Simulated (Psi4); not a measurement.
## Run report: CH2NSi, property calculation

System: CH2NSi, multiplicity 2.
Method: wB97M-V/def2-TZVP, UKS (Psi4 1.11).

The geometry comes from this level: PBE0-D4/def2-TZVP.

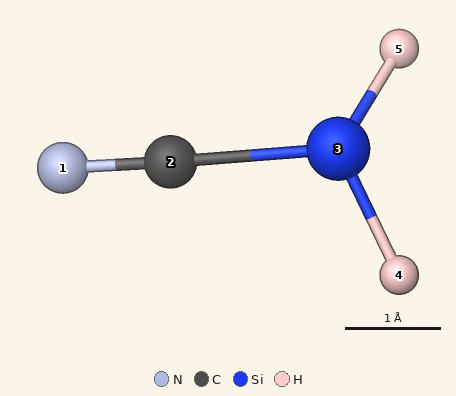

*The structure as given in the input (ball-and-stick view, seen at a tilt; atoms are numbered from 1 in the order of the input).*

Bond lengths as drawn: C–N 1.15 Å, C–Si 1.83 Å and H–Si 1.48 Å.

Input file (run.py):
```python
import psi4

psi4.set_memory('1600 MB')
psi4.set_num_threads(1)
psi4.core.set_output_file('output.dat', False)

molecule = psi4.geometry("""
0 2
N      1.041800    -1.219200     1.572300
C      0.565900    -0.625200     0.703900
Si    -0.092000     0.267800    -0.751900
H     -1.455400    -0.223000    -1.053700
H     -0.010400     1.726000    -0.511800
symmetry c1
""")

psi4.set_options({
    'reference': 'uks',
    'puream': True,
    'scf_type': 'pk',
    'dft_radial_points': 50,
    'dft_spherical_points': 194,
    'maxiter': 150,
})

e, wfn = psi4.energy('wb97m-v/def2-TZVP', return_wfn=True)
psi4.oeprop(wfn, 'DIPOLE', 'QUADRUPOLE', 'MULLIKEN_CHARGES', 'LOWDIN_CHARGES')
print('E =', round(e, 9))
```

Run as:
```bash
python run.py
```

The program's output:
```
=> Loading Basis Set <=

    Name: DEF2-TZVP
    Role: ORBITAL
    Keyword: BASIS

         ---------------------------------------------------------
                                   SCF
                              UKS Reference
                        1 Threads,   1525 MiB Core
         ---------------------------------------------------------

  ==> Geometry <==

    Molecular point group: c1
    Full point group: C1

    Geometry (in Angstrom), charge = 0, multiplicity = 2:

       Center              X                  Y                   Z               Mass
    ------------   -----------------  -----------------  -----------------  -----------------
         N            0.732346406058    -0.941179016067     1.432106395261    14.003074004430
         C            0.256446406058    -0.347179016067     0.563706395261    12.000000000000
         SI          -0.401453593942     0.545820983933    -0.892093604739    27.976926534650
         H           -1.764853593942     0.055020983933    -1.193893604739     1.007825032230
         H           -0.319853593942     2.004020983933    -0.651993604739     1.007825032230

  Running in c1 symmetry.

  Rotational constants: A =      4.39420  B =      0.17590  C =      0.17162 [cm^-1]
  Rotational constants: A = 131734.68733  B =   5273.44870  C =   5145.01455 [MHz]
  Nuclear repulsion =   75.458273849952803

  Charge       = 0
  Multiplicity = 2
  Electrons    = 29
  Nalpha       = 15
  Nbeta        = 14

  ==> Algorithm <==

  SCF Algorithm Type is PK.
  DIIS enabled.
  MOM disabled.
  Fractional occupation disabled.
  Guess Type is SAD.
  Energy threshold   = 1.00e-06
  Density threshold  = 1.00e-06
  Integral threshold = 1.00e-12

  ==> Primary Basis <==

  Basis Set: DEF2-TZVP
    Blend: DEF2-TZVP
    Number of shells: 43
    Number of basis functions: 111
    Number of Cartesian functions: 126
    Spherical Harmonics?: true
    Max angular momentum: 3

  ==> DFT Potential <==

   => LibXC <=

    Version 7.1.2

   => Composite Functional: WB97M-V <=

    wB97M-V Hyb-GGA Exchange-Correlation Functional

    Deriv               =              1
    GGA                 =           TRUE
    Meta                =           TRUE

    Exchange Hybrid     =           TRUE
    MP2 Hybrid          =          FALSE

   => Exchange-Correlation Functionals <=

    1.0000   wB97M-V exchange-correlation functional

   => Exact (HF) Exchange <=

    0.8500            HF,LR [omega = 0.3000]
    0.1500               HF

   => LibXC Density Thresholds  <==

    XC_HYB_MGGA_XC_WB97M_V:  1.00E-13

   => VV10 Non-Local Parameters <=

    VV10 B              =     6.0000E+00
    VV10 C              =     1.0000E-02

   => Molecular Quadrature <=

    Radial Scheme          =       TREUTLER
    Pruning Scheme         =           NONE
    Nuclear Scheme         =       TREUTLER

    Blocking Scheme        =         OCTREE
    BS radius alpha        =              1
    Pruning alpha          =              1
    Radial Points          =             50
    Spherical Points       =            194
    Total Points           =          47493
    Total Blocks           =            441
    Max Points             =            255
    Max Functions          =            109
    Weights Tolerance      =       1.00E-15

  ==> Integral Setup <==

  Using in-core PK algorithm.
   Calculation information:
      Number of atoms:                   5
      Number of AO shells:              43
      Number of primitives:             79
      Number of atomic orbitals:       126
      Number of basis functions:       111

      Integral cutoff                 1.00e-12
      Number of threads:                 1

  Performing in-core PK
  Using 57967308 doubles for integral storage.
  We computed 407443 shell quartets total.
  Whereas there are 447931 unique shell quartets.

  Computing range-separated integrals for PK
  We computed 407443 wK shell quartets total.
  Whereas there are 447931 wK unique shell quartets.

  ==> DiskJK: Disk-Based J/K Matrices <==

    J tasked:                  Yes
    K tasked:                  Yes
    wK tasked:                 Yes
    Omega:               3.000E-01
    Memory [MiB]:             1029
    Schwarz Cutoff:          1E-12

  Cached 33.3% of DFT collocation blocks in 0.101 [GiB].

  Minimum eigenvalue in the overlap matrix is 5.0883986094E-04.
  Reciprocal condition number of the overlap matrix is 9.1275522300E-05.
    Using symmetric orthogonalization.

  ==> Pre-Iterations <==

  SCF Guess: Superposition of Atomic Densities via on-the-fly atomic UHF (no occupation information).

   -------------------------
    Irrep   Nso     Nmo
   -------------------------
     A        111     111
   -------------------------
    Total     111     111
   -------------------------

  ==> Iterations <==

                        Total Energy        Delta E     RMS |[F,P]|

   @UKS iter SAD:  -382.53830996834478   -3.82538e+02   0.00000e+00
   @UKS iter   1:  -383.31432623975172   -7.76016e-01   5.05104e-03 DIIS/ADIIS
   @UKS iter   2:  -383.28738530046684    2.69409e-02   5.60191e-03 DIIS/ADIIS
   @UKS iter   3:  -383.46507139804214   -1.77686e-01   1.21928e-03 DIIS/ADIIS
   @UKS iter   4:  -383.47359972970310   -8.52833e-03   3.64754e-04 DIIS/ADIIS
   @UKS iter   5:  -383.47504965963014   -1.44993e-03   9.50750e-05 DIIS
   @UKS iter   6:  -383.47526900063673   -2.19341e-04   3.33323e-05 DIIS
   @UKS iter   7:  -383.47531622863755   -4.72280e-05   9.81507e-06 DIIS
   @UKS iter   8:  -383.47531960077720   -3.37214e-06   4.05597e-06 DIIS
   @UKS iter   9:  -383.47532033465330   -7.33876e-07   1.70622e-06 DIIS
   @UKS iter  10:  -383.47532047546599   -1.40813e-07   6.31169e-07 DIIS
  Energy and wave function converged.

  ==> Post-Iterations <==

   Electrons on quadrature grid:
      Nalpha   =   14.9999864861 ; deviation = -1.351e-05
      Nbeta    =   13.9999930249 ; deviation = -6.975e-06
      Ntotal   =   28.9999795110 ; deviation = -2.049e-05

   @Spin Contamination Metric:   3.472803489E-03
   @S^2 Expected:                7.500000000E-01
   @S^2 Observed:                7.534728035E-01
   @S   Expected:                5.000000000E-01
   @S   Observed:                5.000000000E-01

    Orbital Energies [Eh]
    ---------------------

    Alpha Occupied:

       1A    -66.458958     2A    -14.524201     3A    -10.375502
       4A     -5.493262     5A     -3.811735     6A     -3.806219
       7A     -3.804479     8A     -1.042512     9A     -0.731342
      10A     -0.565295    11A     -0.504301    12A     -0.484129
      13A     -0.472694    14A     -0.450543    15A     -0.328521

    Alpha Virtual:

      16A      0.049880    17A      0.056839    18A      0.079410
      19A      0.109239    20A      0.136959    21A      0.152762
      22A      0.199301    23A      0.207695    24A      0.226554
      25A      0.296170    26A      0.298539    27A      0.319320
      28A      0.367345    29A      0.370589    30A      0.378626
      31A      0.380417    32A      0.423934    33A      0.451259
      34A      0.485552    35A      0.547180    36A      0.552772
      37A      0.566040    38A      0.580821    39A      0.721185
      40A      0.736183    41A      0.778208    42A      0.872357
      43A      0.932280    44A      0.932663    45A      0.951974
      46A      0.998330    47A      1.030425    48A      1.059228
      49A      1.079455    50A      1.100913    51A      1.131471
      52A      1.140869    53A      1.163271    54A      1.219390
      55A      1.295859    56A      1.337292    57A      1.341271
      58A      1.355250    59A      1.375805    60A      1.441097
      61A      1.445390    62A      1.503505    63A      1.594572
      64A      1.600942    65A      1.711683    66A      1.809791
      67A      1.828692    68A      1.842831    69A      1.932198
      70A      1.979866    71A      2.054730    72A      2.058780
      73A      2.261511    74A      2.270708    75A      2.324076
      76A      2.474209    77A      2.573437    78A      2.584464
      79A      2.660230    80A      2.739646    81A      2.755411
      82A      2.797780    83A      2.921210    84A      2.941916
      85A      3.056147    86A      3.070450    87A      3.086051
      88A      3.126641    89A      3.296386    90A      3.459324
      91A      3.476898    92A      3.524818    93A      4.049791
      94A      4.050144    95A      4.256762    96A      4.555284
      97A      4.558943    98A      4.677982    99A      4.680021
     100A      5.027079   101A      5.031676   102A      5.503599
     103A      5.545384   104A      5.554538   105A      5.874508
     106A      6.154096   107A      6.272603   108A      6.655842
     109A     11.138856   110A     22.820316   111A     32.349008

    Beta Occupied:

       1A    -66.455096     2A    -14.521759     3A    -10.376177
       4A     -5.489267     5A     -3.803490     6A     -3.801700
       7A     -3.800423     8A     -1.038598     9A     -0.714568
      10A     -0.556673    11A     -0.497794    12A     -0.477223
      13A     -0.460834    14A     -0.446812

    Beta Virtual:

      15A     -0.067742    16A      0.057214    17A      0.068354
      18A      0.091456    19A      0.117353    20A      0.145339
      21A      0.153979    22A      0.214057    23A      0.214451
      24A      0.243911    25A      0.302231    26A      0.303456
      27A      0.324338    28A      0.375332    29A      0.375661
      30A      0.390910    31A      0.395494    32A      0.435916
      33A      0.458511    34A      0.488219    35A      0.550646
      36A      0.554495    37A      0.573917    38A      0.587315
      39A      0.724036    40A      0.743396    41A      0.781441
      42A      0.879389    43A      0.942428    44A      0.950367
      45A      0.990498    46A      1.026678    47A      1.063171
      48A      1.081788    49A      1.101843    50A      1.124634
      51A      1.152879    52A      1.161753    53A      1.200061
      54A      1.269581    55A      1.318319    56A      1.341809
      57A      1.349383    58A      1.368860    59A      1.396952
      60A      1.451674    61A      1.453275    62A      1.515561
      63A      1.605458    64A      1.606883    65A      1.726728
      66A      1.825501    67A      1.833462    68A      1.855512
      69A      1.947326    70A      2.000537    71A      2.062992
      72A      2.077095    73A      2.279334    74A      2.298309
      75A      2.336304    76A      2.486069    77A      2.587133
      78A      2.589367    79A      2.673420    80A      2.737194
      81A      2.755105    82A      2.813497    83A      2.923233
      84A      2.944501    85A      3.054748    86A      3.066136
      87A      3.085412    88A      3.129779    89A      3.298176
      90A      3.464260    91A      3.478542    92A      3.528693
      93A      4.058977    94A      4.059348    95A      4.260382
      96A      4.564608    97A      4.568379    98A      4.686626
      99A      4.688602   100A      5.035098   101A      5.038032
     102A      5.509207   103A      5.552625   104A      5.556834
     105A      5.879469   106A      6.185198   107A      6.283333
     108A      6.669307   109A     11.147595   110A     22.820447
     111A     32.351008

    Final Occupation by Irrep:
              A
    DOCC [    14 ]
    SOCC [     1 ]
    NA   [    15 ]
    NB   [    14 ]

  @UKS Final Energy:  -383.47532047546599

   => Energetics <=

    Nuclear Repulsion Energy =             75.4582738499528034
    One-Electron Energy =                -676.8288528105559863
    Two-Electron Energy =                 242.9426209388907125
    DFT Exchange-Correlation Energy =     -25.1671296296483469
    Empirical Dispersion Energy =           0.0000000000000000
    VV10 Nonlocal Energy =                  0.1197671758948890
    Total Energy =                       -383.4753204754659350

  UHF NO Occupations:
  HONO-2 :   13  A 1.9997914
  HONO-1 :   14  A 1.9986793
  HONO-0 :   15  A 1.0000000
  LUNO+0 :   16  A 0.0013207
  LUNO+1 :   17  A 0.0002086
  LUNO+2 :   18  A 0.0000820
  LUNO+3 :   19  A 0.0000716

Computation Completed

Properties will be evaluated at   0.000000,   0.000000,   0.000000 [a0]

Properties computed using the SCF density matrix

 Multipole Moments:

 ------------------------------------------------------------------------------------
     Multipole            Electronic (a.u.)      Nuclear  (a.u.)        Total (a.u.)
 ------------------------------------------------------------------------------------

 L = 1.  Multiply by 2.5417464519 to convert [e a0] to [Debye]
 Dipole X            :          1.4556600           -1.9652287           -0.5095686
 Dipole Y            :         -1.2673418            1.9449223            0.6775805
 Dipole Z            :          0.6767259           -1.7540713           -1.0773453
 Magnitude           :                                                    1.3709298

 ------------------------------------------------------------------------------------

	total time  =         72 seconds =       1.20 minutes

Properties will be evaluated at   0.000000,   0.000000,   0.000000 [a0]
OEProp: No title given, name of density matrix used for the following properties is 'SCF alpha density'

 Multipole Moments:

 ------------------------------------------------------------------------------------
     Multipole            Electronic (a.u.)      Nuclear  (a.u.)        Total (a.u.)
 ------------------------------------------------------------------------------------

 L = 1.  Multiply by 2.5417464519 to convert [e a0] to [Debye]
 Dipole X            :          1.4556600           -1.9652287           -0.5095686
 Dipole Y            :         -1.2673418            1.9449223            0.6775805
 Dipole Z            :          0.6767259           -1.7540713           -1.0773453
 Magnitude           :                                                    1.3709298

 L = 2.  Multiply by 1.3450342976 to convert [e a0^2] to [Debye ang]
 Quadrupole XX       :        -53.7463250           34.3616133          -19.3847117
 Quadrupole XY       :         33.4809336          -32.7283906            0.7525430
 Quadrupole XZ       :        -56.4057454           55.4886950           -0.9170504
 Quadrupole YY       :        -73.5942745           53.9728605          -19.6214140
 Quadrupole YZ       :         68.3925299          -67.1308315            1.2616984
 Quadrupole ZZ       :       -125.2795478          104.4722232          -20.8073246
 Traceless XX        :         30.4603908          -29.9072857            0.5531051
 Traceless YY        :         10.6124413          -10.2960385            0.3164027
 Traceless ZZ        :        -41.0728321           40.2033242           -0.8695078

 ------------------------------------------------------------------------------------
  Mulliken Charges: (a.u.)
   Center  Symbol    Alpha    Beta     Spin     Total
       1     N     3.57716  3.45714  0.12003 -0.03430
       2     C     3.05143  3.11976 -0.06833 -0.17119
       3    SI     7.34897  6.45139  0.89758  0.19964
       4     H     0.51122  0.48587  0.02535  0.00291
       5     H     0.51122  0.48585  0.02537  0.00293

   Total alpha = 15.00000, Total beta = 14.00000, Total charge =  0.00000

  Lowdin Charges: (a.u.)
   Center  Symbol    Alpha    Beta     Spin     Total
       1     N     3.50962  3.41560  0.09402  0.07478
       2     C     3.19230  3.16030  0.03201 -0.35260
       3    SI     7.25952  6.42023  0.83929  0.32026
       4     H     0.51928  0.50194  0.01734 -0.02122
       5     H     0.51929  0.50194  0.01735 -0.02122

  Total alpha = 15.00000, Total beta = 14.00000, Total charge =  0.00000
```

Standard output:
```
E = -383.475320475
```

Key numbers:

| quantity | value |
| --- | --- |
| outcome | converged |
| total energy | −383.475320 hartree |
| basis functions | 111 |
| ⟨S²⟩ | 0.753 |
| dipole moment | 3.48 D |
| hardware | 1 thread of Intel Xeon @ 2.50GHz (Skylake/Cascade Lake), 16 GiB of memory available, shared host |
| wall time | 74 s |
| peak memory | 0.75 GiB |
